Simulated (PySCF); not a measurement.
## Two runs on Si$_{2}$PNH$_{8}$

System: Si$_{2}$PNH$_{8}$, SMILES N[SiH2]P[SiH3].
Method of run 1: GIAO PBE0/6-31G* NMR shielding, non-relativistic, gas phase (PySCF 2.14.0).

The geometry comes from this level: PBE0-D3(BJ)/def2-SVP. Text and figures count atoms from 1; the logs count them from 0 in places.

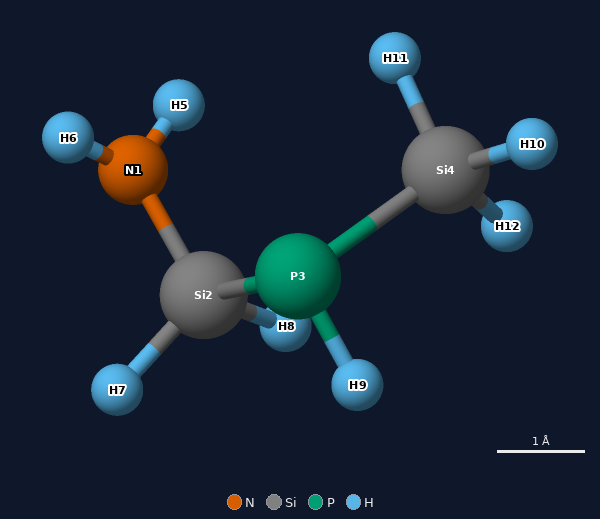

The input geometry (ball-and-stick view, seen at a tilt; atoms are numbered from 1 in the order of the input). Bond lengths as drawn: H–N 1.01 Å, H–P 1.43 Å, H–Si 1.49 to 1.50 Å, N–Si 1.73 Å and P–Si 2.26 to 2.28 Å.

Input, run 1:
```
{"job": {"kind": "nmr", "xc": "PBE0", "basis": "6-31G*", "pop": true}, "charge": 0, "multiplicity": 1}
N      1.988358     0.631896     0.766392
Si     1.213948    -0.701975    -0.008749
P     -0.463637    -0.057173    -1.412273
Si    -1.934403     0.427161     0.228751
H      1.555771     1.055389     1.579369
H      2.480314     1.325877     0.214820
H      2.203851    -1.425508    -0.861913
H      0.706061    -1.602841     1.070974
H     -0.961290    -1.376395    -1.657821
H     -3.243068     0.855788    -0.349970
H     -1.359602     1.571776     1.003671
H     -2.172603    -0.705652     1.177713
```

The first line tells a small driver script what to run in PySCF; the rest is the geometry in Å.

Launched with:
```bash
OMP_NUM_THREADS=1 python <driver script> task.json out
```

Hardware: 1 CPU thread, shared host.

Output (run 1):
```
coarse grid: 10896 points
cycle   1  E = -979.4421594309  dE = -5.192e-02  |g| = 3.958e-01  |ddm| = 2.938e+00
cycle   2  E = -979.4156703757  dE =  2.649e-02  |g| = 5.220e-01  |ddm| = 1.007e+00
cycle   3  E = -979.4788302372  dE = -6.316e-02  |g| = 4.390e-02  |ddm| = 6.331e-01
cycle   4  E = -979.4792908147  dE = -4.606e-04  |g| = 1.610e-02  |ddm| = 7.988e-02
cycle   5  E = -979.4793895340  dE = -9.872e-05  |g| = 3.114e-03  |ddm| = 3.234e-02
cycle   6  E = -979.4793932805  dE = -3.746e-06  |g| = 3.003e-04  |ddm| = 5.585e-03
final grid: 89752 points
cycle   7  E = -979.4207226743  dE = -7.855e-06  |g| = 5.667e-03  |ddm| = 1.662e-02
cycle   8  E = -979.4207146449  dE =  8.029e-06  |g| = 8.231e-03  |ddm| = 1.486e-02
cycle   9  E = -979.4207307680  dE = -1.612e-05  |g| = 2.749e-04  |ddm| = 8.349e-03
cycle  10  E = -979.4207307930  dE = -2.497e-08  |g| = 9.364e-05  |ddm| = 6.121e-04
cycle  11  E = -979.4207307959  dE = -2.929e-09  |g| = 1.967e-05  |ddm| = 1.669e-04
cycle  12  E = -979.4207307960  dE = -1.442e-10  |g| = 4.690e-06  |ddm| = 3.841e-05
converged SCF energy = -979.4207307960

GIAO shielding tensors (ppm)
atom      isotropic    diamagn.    paramagn.     s11        s22        s33       span
  0 N      259.505     321.198     -61.693    238.707    251.042    288.765     50.058
  1 Si     421.066     880.504    -459.438    379.355    427.568    456.276     76.921
  2 P      641.508     968.729    -327.221    562.456    611.601    750.467    188.011
  3 Si     458.476     881.753    -423.277    419.483    467.609    488.338     68.855
  4 H       32.108      30.613       1.495     24.866     29.302     42.156     17.290
  5 H       32.442      29.573       2.868     25.334     28.489     43.503     18.170
  6 H       26.386      29.099      -2.713     22.121     25.290     31.746      9.625
  7 H       26.505      30.212      -3.708     22.588     25.845     31.081      8.494
  8 H       31.232      30.932       0.300     26.003     27.441     40.253     14.250
  9 H       27.612      28.927      -1.315     24.088     25.312     33.436      9.349
 10 H       27.964      30.553      -2.589     24.515     26.792     32.585      8.071
 11 H       27.622      29.908      -2.286     24.262     25.731     32.872      8.610
```

Run 2 used a changed input.

The two runs side by side:

```csv
quantity,run 1,run 2
outcome,converged,converged
total energy (hartree),−979.420731,−979.545832
HOMO (eV),−6.88,−7.04
LUMO (eV),0.39,−0.04
dipole moment (D),1.15,0.94
shielding of N1 (ppm),259.5,256.5
shielding of Si2 (ppm),421.1,357.0
shielding of P3 (ppm),641.5,596.5
shielding of Si4 (ppm),458.5,406.1
shielding of H5 (ppm),32.1,31.3
shielding of H9 (ppm),31.2,30.4
shielding of H12 (ppm),27.6,26.9
SCF iterations,12,12
basis functions,84,190
wall time (shared host),12 s,32 s
```

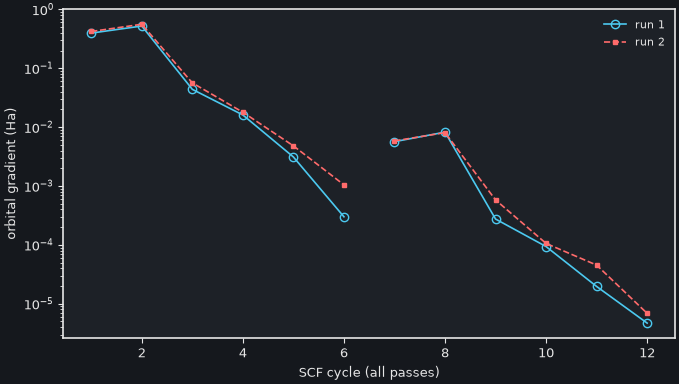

Convergence of the two runs: orbital gradient against the SCF cycle. A break in a curve parts two SCF passes (coarse and final grid). Run 1 takes 12 cycles in all, and run 2 takes 12.

Which change of the input explains these differences?

The change (lines with − go, lines with + come):
```diff
-"basis": "6-31G*"
+"basis": "def2-TZVP"
```

The total energy of run 2 is 78.5 kcal/mol lower, which measures the change of settings and not a stability. The HOMO goes from −6.88 to −7.04 eV. The LUMO goes from 0.39 to −0.04 eV. The dipole moment goes from 1.15 to 0.94 D. Of all shieldings, the largest change is that of Si2, by −64.1 ppm. The number of SCF iterations is the same. The basis functions go from 84 to 190.

Output (run 2):
```
coarse grid: 10896 points
cycle   1  E = -979.5143256339  dE = -8.218e-02  |g| = 4.216e-01  |ddm| = 2.437e+00
cycle   2  E = -979.4841086656  dE =  3.022e-02  |g| = 5.590e-01  |ddm| = 6.509e-01
cycle   3  E = -979.5504293055  dE = -6.632e-02  |g| = 5.646e-02  |ddm| = 4.007e-01
cycle   4  E = -979.5511014640  dE = -6.722e-04  |g| = 1.793e-02  |ddm| = 5.738e-02
cycle   5  E = -979.5511855716  dE = -8.411e-05  |g| = 4.811e-03  |ddm| = 2.243e-02
cycle   6  E = -979.5511919728  dE = -6.401e-06  |g| = 1.047e-03  |ddm| = 5.588e-03
final grid: 89752 points
cycle   7  E = -979.5458257251  dE = -2.270e-05  |g| = 5.832e-03  |ddm| = 1.948e-02
cycle   8  E = -979.5458187661  dE =  6.959e-06  |g| = 8.068e-03  |ddm| = 8.479e-03
cycle   9  E = -979.5458323657  dE = -1.360e-05  |g| = 5.806e-04  |ddm| = 5.069e-03
cycle  10  E = -979.5458324271  dE = -6.147e-08  |g| = 1.058e-04  |ddm| = 5.151e-04
cycle  11  E = -979.5458324300  dE = -2.861e-09  |g| = 4.536e-05  |ddm| = 1.452e-04
cycle  12  E = -979.5458324307  dE = -7.074e-10  |g| = 6.865e-06  |ddm| = 4.860e-05
converged SCF energy = -979.5458324307

GIAO shielding tensors (ppm)
atom      isotropic    diamagn.    paramagn.     s11        s22        s33       span
  0 N      256.542     317.178     -60.636    233.710    251.175    284.740     51.030
  1 Si     356.953     878.094    -521.141    305.028    364.728    401.102     96.074
  2 P      596.528     966.994    -370.466    517.464    559.637    712.483    195.019
  3 Si     406.134     880.866    -474.732    360.314    413.798    444.290     83.977
  4 H       31.327      31.957      -0.630     24.536     28.437     41.009     16.473
  5 H       31.767      30.751       1.016     25.171     27.879     42.250     17.080
  6 H       25.774      28.750      -2.976     21.688     24.830     30.803      9.115
  7 H       25.822      30.033      -4.211     22.118     25.211     30.137      8.019
  8 H       30.391      29.932       0.459     25.411     26.804     38.958     13.547
  9 H       26.974      28.677      -1.704     23.435     24.829     32.657      9.222
 10 H       27.269      30.582      -3.313     24.003     26.214     31.591      7.588
 11 H       26.922      29.662      -2.740     23.694     24.870     32.203      8.510
```

Hardware for the timed runs behind this: one thread of Arm Neoverse N1. The machines were shared with other jobs.
